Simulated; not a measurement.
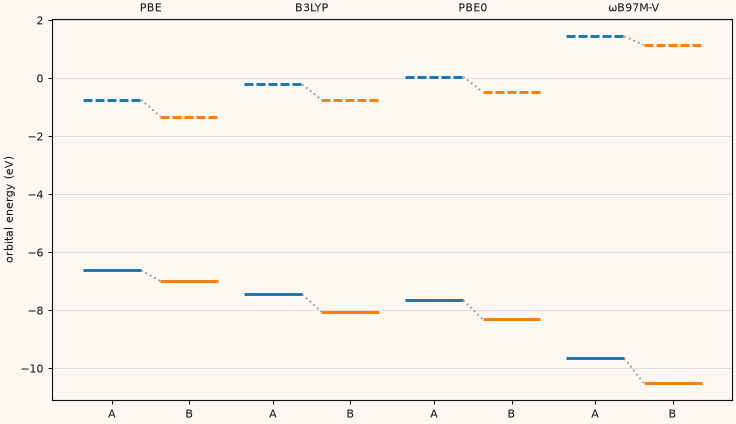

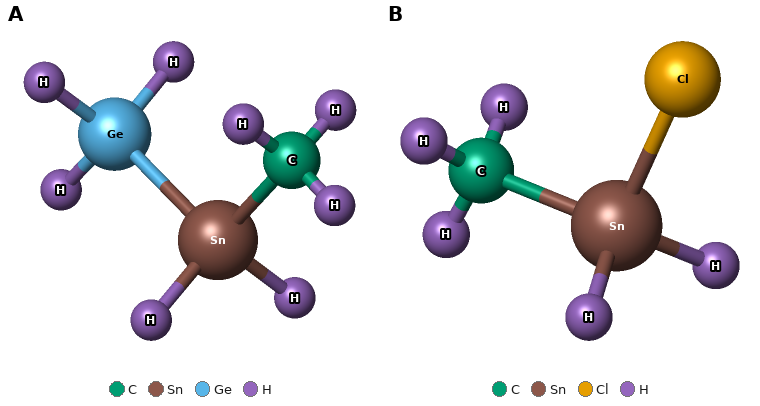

One change: A, CH₈GeSn (SMILES [CH3][SnH2][GeH3]), becomes B, CH₅ClSn (SMILES [CH3][SnH2][Cl]). GeH₃ on Sn is replaced by Cl. HOMO (solid) and LUMO (dashed) computed in def2-TZVPP at PBE0-D4/def2-TZVP geometries, both minima by their frequencies, gas phase. Empty levels above zero depend strongly on the basis.

What does the change do to HOMO and LUMO?

PBE: the HOMO falls by 0.37 eV, the LUMO falls by 0.58 eV, and the separation goes from 5.88 to 5.67 eV. B3LYP: the HOMO falls by 0.60 eV, the LUMO falls by 0.53 eV, and the separation goes from 7.24 to 7.31 eV. PBE0: the HOMO falls by 0.65 eV, the LUMO falls by 0.53 eV, and the separation goes from 7.70 to 7.83 eV. ωB97M-V: the HOMO falls by 0.85 eV, the LUMO falls by 0.30 eV, and the separation goes from 11.09 to 11.65 eV.

Do the functionals agree on the effect?

They agree on the direction for both levels; the HOMO shift lies between −0.85 and −0.37 eV and the LUMO shift between −0.58 and −0.30 eV, while the separations themselves differ by up to 6.0 eV between functionals.

Caveats: core potentials past krypton; spin-orbit coupling is left out, and with Sn it can shift these values.
